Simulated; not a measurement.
Run report: KClO$_{2}$ (charge +0.25), single-point calculation

The run: single-point calculation of KClO$_{2}$ (Cmcm, 8 atoms in the cell, total charge +0.25). Method and program: DFT PBE, scalar-relativistic, plane waves, PAW, no spin polarisation.

The structure derives from an entry of the Crystallography Open Database. Figures and captions count atoms from 1; the log counts them from 0 in places.

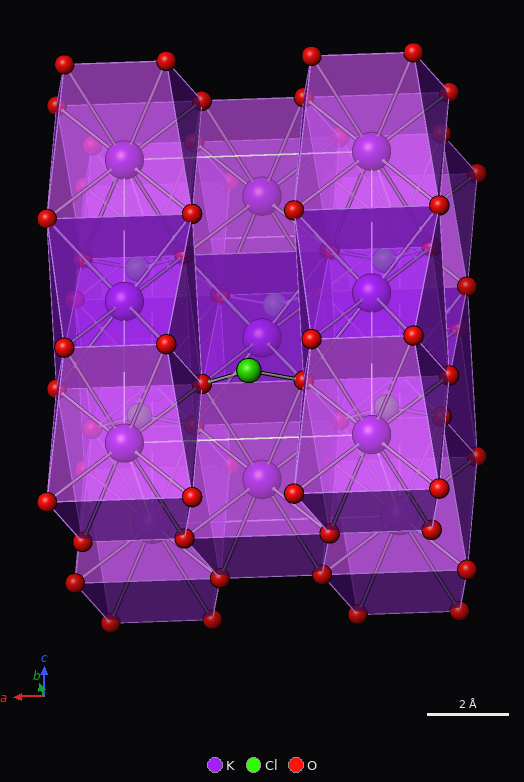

*The input geometry (polyhedral view of the cell 2 times as large as that of the calculation, set on its symmetry axes, seen at an oblique angle; polyhedra are completed across the faces of the cell).*

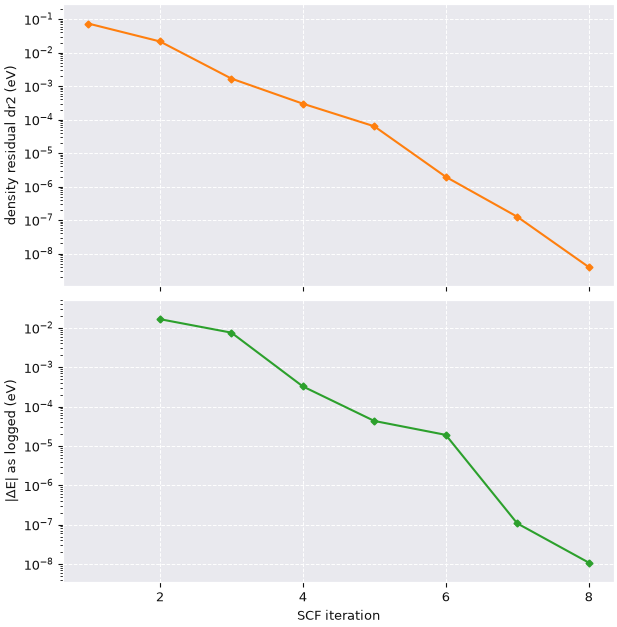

*Convergence of the self-consistent field: density residual dr2 and size of the energy change against the SCF iteration.*

The residual falls at every step.

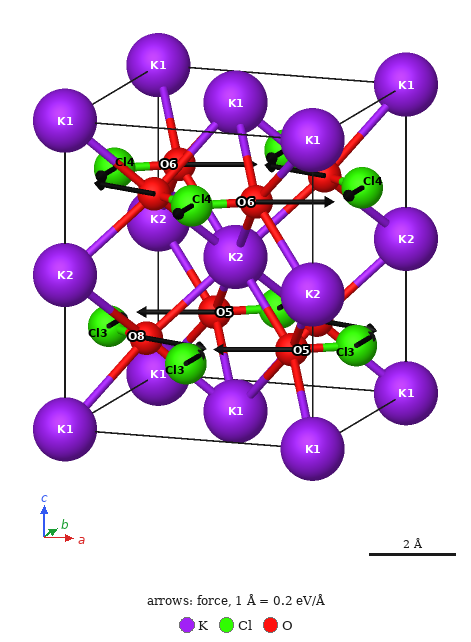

*Forces on the atoms as black arrows (ball-and-stick view of the cell 2 times as large as that of the calculation, set on its symmetry axes, seen slightly off an axis; atoms are numbered from 1 in the order of the input).*

The largest act on all 4 O atoms (0.37 eV/Å); Cl3, Cl4 (0.23 eV/Å). The geometry is not a stationary point of this energy.

The input and output of the run follow.

The input:
```yaml
crystal:
  lattice:
    - [3.0723, -3.1899, 0.0]
    - [3.0723, 3.1899, 0.0]
    - [0.0, 0.0, 7.3755]
  atoms:
    - { symbol: K, position: [0.0, 0.0, 0.0] }
    - { symbol: K, position: [0.0, 0.0, 0.5] }
    - { symbol: Cl, position: [0.53139, 0.46861, 0.25] }
    - { symbol: Cl, position: [0.46861, 0.53139, 0.75] }
    - { symbol: O, position: [0.469, 0.1184, 0.25] }
    - { symbol: O, position: [0.531, 0.8816, 0.75] }
    - { symbol: O, position: [0.1184, 0.469, 0.75] }
    - { symbol: O, position: [0.8816, 0.531, 0.25] }
total_charge: 0.25
basis:
  ecutwfc: 420
  fft_grid_basis: typed
kpoints:
  mp_grid: { grid: [6, 6, 4] }
hamiltonian:
  xc: pbe
  pseudopotentials: { kind: paw }
scf:
  occupations: { method: gaussian, width: 0.05 }
output:
  forces: true
  stress: true
  eigenvalues: true
  bader: true
  write_density: true
  volumetric_format: npy
```

Run as:
```bash
dft run input.yaml --threads 2 --pin off --max-ram 4096MiB --backend cpu --events-out ev --progress --plain --runs-dir out
```

Log:
```
Engine: dft, aarch64-unknown-linux-gnu
Pseudopotentials: kind: paw
Pseudopotential: K, paw, valence charge 9, recommended cutoff 420 eV (normal), K.paw
Pseudopotential: Cl, paw, valence charge 7, recommended cutoff 420 eV (normal), Cl.paw
Pseudopotential: O, paw, valence charge 6, recommended cutoff 420 eV (normal), O.paw
Functional definition: PBE
  parameter kappa = 0.804
  parameter beta = 0.06672455060314922
  exchange = pbe_x(kappa = kappa, mu = beta*pi^2/3)
  correlation = pbe_c(beta = beta)
Crystal: 8 atoms, lattice volume = 144.565 Å³
Basis set: ecut = 420 eV, 2837 PW (Γ), exchange–correlation on 60×60×100 points (8 copies of the dense FFT grid, shifted against one another)
Bands: 36, of which v1, the nominal top of the filled ones, is band 28 counted from 1 (27 counted from 0)
Symmetry: 8 space group operations
Space group: Cmcm (ITA 63), of the structure as read, at distance tolerance 5.2e-5 Å
k-points: 39 of 144
Non-local potential: K, projectors of the file, l = 0: 3, l = 1: 2, l = 2: 2
Non-local potential: Cl, projectors of the file, l = 0: 2, l = 1: 2, l = 2: 2
Non-local potential: O, projectors of the file, l = 0: 2, l = 1: 2, l = 2: 1
PAW form: soft (Blöchl's): semilocal exchange-correlation on the pseudo side does not see the compensation charge
PAW one-centre angular grid: K, 110 points (default); XC on 64 Gauss nodes
PAW one-centre angular grid: Cl, 110 points (default); XC on 64 Gauss nodes
PAW one-centre angular grid: O, 110 points (default); XC on 64 Gauss nodes
Initial density: superposition of atomic densities (neutral atoms scaled as one to the charged cell's electrons: chi_scale 0, normalization atom), corrected by the library's trained network
Initial wavefunctions: pseudopotential atomic-orbital guess
Functional: x = pbe(κ = 0.804, μ = 0.2195149727645171), c = pbe(β = 0.06672455060314922)
SCF iter   1: F=—  HF=-7500.919615 eV  |F-HF|=—  |Δ(HF+E_count)|=         —  Δρ=7.65e-3  dr2=7.36e-2  ethr=1.77e-3  ⟨swp⟩=7.3  Hψ=6850  notcnv=0
preconditioner: auto → LDOS  [metal: Δε(μ)=0.033 eV  Ē_g=13.682 eV  σ=0.050 eV  W_gap=0.33  n_scr=36 (ndim 8)  ℏωp=21.3 eV  f_vac=0.079  D(μ)=1.82/eV (n_scr^D=6)  β→1.0]
SCF iter   2: F=—  HF=-7500.903041 eV  |F-HF|=—  |Δ(HF+E_count)|=   1.66e-2  Δρ=4.81e-3  dr2=2.16e-2  ethr=1.32e-4  ⟨swp⟩=2.6  Hψ=3044  notcnv=0  defer=134
SCF iter   3: F=—  HF=-7500.895497 eV  |F-HF|=—  |Δ(HF+E_count)|=   7.54e-3  Δρ=1.09e-3  dr2=1.68e-3  ethr=3.87e-5  ⟨swp⟩=2.0  Hψ=2540  notcnv=0  defer=134
SCF iter   4: F=—  HF=-7500.895172 eV  |F-HF|=—  |Δ(HF+E_count)|=   3.25e-4  Δρ=4.79e-4  dr2=2.99e-4  ethr=3.02e-6  ⟨swp⟩=2.0  Hψ=1739  notcnv=0  defer=134
SCF iter   5: F=—  HF=-7500.895129 eV  |F-HF|=—  |Δ(HF+E_count)|=   4.31e-5  Δρ=2.10e-4  dr2=6.31e-5  ethr=5.36e-7  ⟨swp⟩=2.0  Hψ=2117  notcnv=0  defer=134
SCF iter   6: F=—  HF=-7500.895148 eV  |F-HF|=—  |Δ(HF+E_count)|=   1.91e-5  Δρ=3.46e-5  dr2=1.96e-6  ethr=1.13e-7  ⟨swp⟩=2.0  Hψ=2124  notcnv=0  defer=134
SCF iter   7: F=—  HF=-7500.895148 eV  |F-HF|=—  |Δ(HF+E_count)|=   1.08e-7  Δρ=1.11e-5  dr2=1.26e-7  ethr=3.52e-9  ⟨swp⟩=2.0  Hψ=2085  notcnv=0  defer=134
SCF iter   8: F=-7500.895148 eV  HF=-7500.895148 eV  |F-HF|=2.92e-9  |Δ(HF+E_count)|=   1.09e-8  Δρ=2.43e-6  dr2=3.97e-9  ethr=1.79e-10  ⟨swp⟩=10.4  Hψ=6181  notcnv=0
SCF 1 converged in 8 iterations: F = -7500.895148 eV  dr2 = 3.97e-9
  greatest PAW one-centre occupation: 0.987 electrons in one spin orbital (limit 2), on the K atom at site 1 (counted from 0), in its partial waves of l = 0
SCF converged after 8 iterations
Free energy (F): -7500.895148 eV
Harris-Foulkes:  -7500.895148 eV  (|F-HF|=2.92e-9)
Internal energy: -7500.892878 eV  (E = F + TS)
E sigma→0 (E₀):  -7500.894013 eV
Entropy (-TS):   -0.002270 eV (-0.284 meV/atom)
Fermi energy:    4.378523 eV
--- Per-component energies (eV) ---
  E_band       = -363.244851
  E_kinetic    = 1532.033249
  E_local      = -3330.571572  (includes V_loc(G=0)·N_el)
  E_nonlocal   = 275.437032
  E_hartree    = 1149.884356
  E_xc         = -777.294955
  E_vxc        = -947.215990  (∫ρ·V_xc dr)
  E_paw        = -3512.635309  (= ΣΔE_a)
  E_vpaw       = -192.706553  (= ΣTr[D̂ρ^β])
  E_aug_tail   = 0.009666  (compensation charges beyond the density's cutoff)
  E_ewald      = -2837.755345
  E_smearing   = -0.002270  (= −TS)
  E_closure    = -0.000000  (closes the sum)
  E_deformation_potential = 2.823770  (in the stress; not in F)
  Σ components = -7500.895148   (vs F -7500.895148, Δ=0.00e0)
--- Forces (eV/Å), atoms counted from 1 ---
  atom   1  K      0.00000000     0.00000000    -0.00000000
  atom   2  K      0.00000000     0.00000000     0.00000000
  atom   3  Cl     0.00000000     0.23243022     0.00000000
  atom   4  Cl     0.00000000    -0.23243022     0.00000000
  atom   5  O     -0.34512294    -0.12505336     0.00000000
  atom   6  O      0.34512294     0.12505336     0.00000000
  atom   7  O     -0.34512294     0.12505336     0.00000000
  atom   8  O      0.34512294    -0.12505336     0.00000000
  max |Σ_I F_I| component: 2.78e-17 eV/Å
--- Stress (GPa, compression-positive) ---
        4.141258       0.000000       0.000000
        0.000000       2.753312       0.000000
        0.000000       0.000000       1.994702
  P = ⅓ Tr σ = 2.9631 GPa (29.631 kbar)
--- Band table (eV; the first three rows and the last of 39) ---
  k-point 0: bands = ["-24.5624", "-24.5271", "-18.7649", "-18.7460", "-15.1746", "-15.1741", "-8.7757", "-8.4650", "-8.0842", "-8.0398", "-8.0162", "-8.0021", "-7.9240", "-7.8102", "-3.3510", "-3.3373", "-3.3167", "-3.1536", "-2.7897", "-1.9249", "1.3397", "1.4719", "1.5172", "1.5859", "1.7731", "1.7965", "4.1323", "4.6011", "7.9891", "9.1587", "9.4274", "9.5657", "9.8318", "10.5047", "10.7635", "11.8885"]
  k-point 1: bands = ["-24.5572", "-24.5323", "-18.7621", "-18.7487", "-15.1745", "-15.1742", "-8.7345", "-8.5164", "-8.0744", "-8.0344", "-8.0260", "-8.0078", "-7.9034", "-7.8242", "-3.3464", "-3.3222", "-3.3205", "-3.2040", "-2.6480", "-2.0514", "1.3703", "1.4948", "1.5150", "1.6127", "1.7333", "1.7671", "4.1958", "4.5260", "8.1831", "9.0199", "9.4440", "9.5421", "9.9167", "10.5517", "10.8034", "11.8783"]
  k-point 2: bands = ["-24.5448", "-24.5448", "-18.7554", "-18.7554", "-15.1744", "-15.1744", "-8.6302", "-8.6302", "-8.0504", "-8.0504", "-8.0212", "-8.0212", "-7.8607", "-7.8607", "-3.3347", "-3.3347", "-3.2734", "-3.2734", "-2.3475", "-2.3475", "1.4365", "1.4365", "1.6131", "1.6131", "1.7014", "1.7014", "4.3552", "4.3552", "8.6288", "8.6288", "9.4894", "9.4894", "10.1730", "10.1730", "11.6100", "11.6100"]
  k-point 38: bands = ["-24.5353", "-24.5353", "-18.6349", "-18.6349", "-15.3375", "-15.3375", "-9.2890", "-9.2890", "-8.1091", "-8.1091", "-8.0571", "-8.0571", "-7.9647", "-7.9647", "-2.4397", "-2.4397", "-2.2691", "-2.2691", "-2.0786", "-2.0786", "1.4242", "1.4242", "1.4666", "1.4666", "2.1139", "2.1139", "3.7585", "3.7585", "7.0509", "7.0509", "7.1416", "7.1416", "10.9573", "10.9573", "12.9008", "12.9008"]
--- Bader charges: 8 sites ---
  site symbol  charge [e]  shift [e]
     0      K      0.8741     0.0000
     1      K      0.8741     0.0000
     2     Cl      0.9746     0.0060
     3     Cl      0.9746     0.0060
     4      O     -0.8619     0.0030
     5      O     -0.8619     0.0030
     6      O     -0.8619     0.0030
     7      O     -0.8619     0.0030
  estimated error of the sums over rays = 3.6e-4 e
```

Summary:

- outcome: converged
- space group (tolerance 0.01 Å): Cmcm (63)
- electrons treated: 55.750
- free energy: −7500.8951 eV
- Fermi energy: 4.379 eV
- gap on the k-point mesh: none (metallic)
- pressure: 2.96 GPa
- largest force (length of the vector): 0.367 eV/Å
- hardware: 2 threads of Arm Neoverse N1, 98 GiB of memory available, shared host
- wall time: 54 s (CPU time 1.8 min)
- peak memory: 0.46 GiB
